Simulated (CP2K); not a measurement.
# GeH2Cl (SMILES [Cl][GeH2]) at PM6

Aim: the energy change on altering one bond length of GeH2Cl at PM6, from 2 runs. 

The calculation is run with CP2K 2026.2.

7 further runs of the same task are left out: 5 that didn't finish, 2 set aside as unsound or not needed. Runs told in other sessions of the task aren't counted.

### 1 The structure to begin with

GeH2Cl: 4 atoms, total charge 0, spin state doublet. As SMILES, `[Cl][GeH2]`. The shape is that of a PBE0-D4/def2-TZVP optimisation.

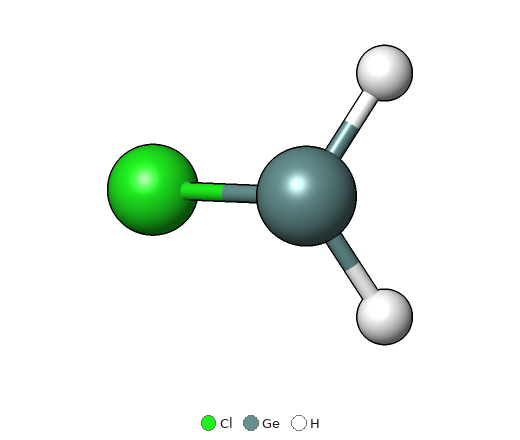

The structure, seen from a chosen angle (chlorine green, germanium teal, hydrogen white).

### 2 The energy at PM6

mol.inp

```
&global
   project mol
   run_type ENERGY
   print_level MEDIUM
&end global

&force_eval
   method QUICKSTEP
   &dft
      charge 0
      multiplicity 2
      uks T
      &qs
         method PM6
         eps_default 1.0E-10
         &se
            &coulomb
               cutoff [angstrom] 50
               rc_range [angstrom] 0
            &end coulomb
            &exchange
               cutoff [angstrom] 50
               rc_range [angstrom] 0
            &end exchange
         &end se
      &end qs
      &poisson
         periodic NONE
         poisson_solver ANALYTIC
      &end poisson
      &scf
         scf_guess ATOMIC
         eps_scf 1.0E-07
         max_scf 30
         &ot ON
            minimizer CG
            preconditioner FULL_SINGLE_INVERSE
         &end ot
         &outer_scf
            eps_scf 1.0E-07
            max_scf 5
         &end outer_scf
      &end scf
      &print
         &moments
            periodic F
            reference COM
            max_moment 1
         &end moments
         &mo_cubes
            nlumo 1
            nhomo -1
            write_cube F
         &end mo_cubes
         &hirshfeld OFF
         &end hirshfeld
      &end print
   &end dft
   &subsys
      &cell
         abc [angstrom] 12.9 10.8 12.5
         periodic NONE
      &end cell
      &coord
         Cl    -1.562900     0.305200     0.993500
         Ge     0.106700    -0.451100    -0.141600
         H      0.072700     0.259600    -1.514200
         H      1.383400    -0.113700     0.662300
      &end coord
      &topology
         &center_coordinates
         &end center_coordinates
      &end topology
   &end subsys
&end force_eval
```

On the command line:

```sh
$ OMP_NUM_THREADS=1 cp2k.psmp mol.inp > mol.out
```

What it wrote:

```text
CP2K| version string:                                       CP2K version 2026.2
[...]
 GLOBAL| Method name                                                        CP2K
[...]
 GLOBAL| Run type                                                         ENERGY
[...]
                             - Atoms:                                          4
[...]
                             - Spherical basis functions:                     15
[...]
 Number of electrons:                                                          7
[...]
     1 OT CG       0.80E-01    0.0     0.19913077       -11.8711499502 -1.19E+01
[...]
    14 OT CG       0.63E+00    0.0     0.00000009       -13.2793102223 -3.40E-12
  *** SCF run converged in    14 steps ***
  Core-core repulsion energy [eV]:                            281.99428253170692
  Core Hamiltonian energy [eV]:                              -560.95104570830540
  Two-electron integral energy [eV]:                         -164.78328926363059
  Electronic energy [eV]:                                    -643.34269034012061
  Total energy [eV]:                                         -361.34840780841375
  Atomic reference energy [eV]:                               361.73281606437126
  Heat of formation [kcal/mol]:                                 8.86466567583064
[...]
 SE_DIPOLE| Moment [Debye]         -2.01990291      -0.29503494       1.16575918
 SE_DIPOLE| Derivative [a.u.]       0.00000000       0.00000000       0.00000000
 *** WARNING in qs_scf_post_se.F:140 :: Printing of MO cube files not ***
 *** implemented for Semi-Empirical method.                           ***
 ENERGY| Total FORCE_EVAL ( QS ) energy [hartree]            -13.279310222267533
[...]
```

It took 1.6 s on 1 thread of Intel Xeon 6975P-C (Granite Rapids), shared host; peak memory 0.19 GiB.

### 3 The distorted shape

qs.inp

```
&GLOBAL
    PROJECT_NAME qs
    RUN_TYPE ENERGY
    PRINT_LEVEL MEDIUM
&END GLOBAL

&FORCE_EVAL
    METHOD QUICKSTEP
    &DFT
        MULTIPLICITY 2
        UKS T
        &QS
            METHOD PM6
            EPS_DEFAULT 1.0E-10
            &SE
                &COULOMB
                    CUTOFF [angstrom] 50
                    RC_RANGE [angstrom] 0
                &END COULOMB
                &EXCHANGE
                    CUTOFF [angstrom] 50
                    RC_RANGE [angstrom] 0
                &END EXCHANGE
            &END SE
        &END QS
        &POISSON
            PERIODIC NONE
            POISSON_SOLVER ANALYTIC
        &END POISSON
        &SCF
            SCF_GUESS ATOMIC
            EPS_SCF 1.0E-07
            MAX_SCF 30
            &OT
                MINIMIZER CG
                PRECONDITIONER FULL_SINGLE_INVERSE
            &END OT
            &OUTER_SCF
                EPS_SCF 1.0E-07
                MAX_SCF 5
            &END OUTER_SCF
        &END SCF
        &PRINT
            &MOMENTS
                PERIODIC F
                REFERENCE COM
                MAX_MOMENT 1
            &END MOMENTS
            &MO_CUBES
                NLUMO 1
                NHOMO -1
                WRITE_CUBE F
            &END MO_CUBES
            &HIRSHFELD OFF
            &END HIRSHFELD
        &END PRINT
    &END DFT
    &SUBSYS
        &CELL
            ABC 14.3 11.4 13.4
            PERIODIC NONE
        &END CELL
        &COORD
            Cl    -2.898609     0.910253     1.901600
            Ge     0.106700    -0.451100    -0.141600
            H      0.072700     0.259600    -1.514200
            H      1.383400    -0.113700     0.662300
        &END COORD
        &TOPOLOGY
            &CENTER_COORDINATES
            &END CENTER_COORDINATES
        &END TOPOLOGY
    &END SUBSYS
&END FORCE_EVAL
```

On the command line:

```sh
$ OMP_NUM_THREADS=1 cp2k.psmp -i qs.inp -o qs.out
```

What it wrote:

```text
CP2K| version string:                                       CP2K version 2026.2
[...]
 GLOBAL| Method name                                                        CP2K
[...]
 GLOBAL| Run type                                                         ENERGY
[...]
                             - Atoms:                                          4
[...]
                             - Spherical basis functions:                     15
[...]
 Number of electrons:                                                          7
[...]
     1 OT CG       0.80E-01    0.0     0.20907078       -11.8278317213 -1.18E+01
[...]
    28 OT CG       0.74E+00    0.0     0.00000009       -13.1371870298 -3.34E-12
  *** SCF run converged in    28 steps ***
  Core-core repulsion energy [eV]:                            204.52593651556575
  Core Hamiltonian energy [eV]:                              -547.07795013768930
  Two-electron integral energy [eV]:                          -29.85805088146189
  Electronic energy [eV]:                                    -562.00697557842022
  Total energy [eV]:                                         -357.48103906285451
  Atomic reference energy [eV]:                               361.73281606437126
  Heat of formation [kcal/mol]:                                98.04831468239399
[...]
 SE_DIPOLE| Moment [Debye]         -1.86359138      -1.35550001       0.88976000
 SE_DIPOLE| Derivative [a.u.]       0.00000000       0.00000000       0.00000000
 *** WARNING in qs_scf_post_se.F:140 :: Printing of MO cube files not ***
 *** implemented for Semi-Empirical method.                           ***
 ENERGY| Total FORCE_EVAL ( QS ) energy [hartree]            -13.137187029785082
[...]
```

It took 2.5 s on 1 thread of Intel Xeon 6975P-C (Granite Rapids), shared host; peak memory 0.19 GiB.

### 4 What came out

Level: PM6.

| quantity | value |
| --- | --- |
| first shape: total energy | -13.27931 Eh |
| first shape: dipole moment | 2.35 D |
| first shape: heat of formation | 8.9 kcal/mol |
| distorted shape: total energy | -13.13719 Eh |
| distorted shape: dipole moment | 2.47 D |
| distorted shape: heat of formation | 98.0 kcal/mol |
| energy change with the Cl1–Ge2 bond stretched from 2.156 to 3.881 Å | 3.867 eV |

With the Cl1–Ge2 bond stretched from 2.156 to 3.881 Å the energy rises by 3.87 eV (89 kcal/mol). The first shape isn't relaxed at this level, so the change isn't measured from a minimum.
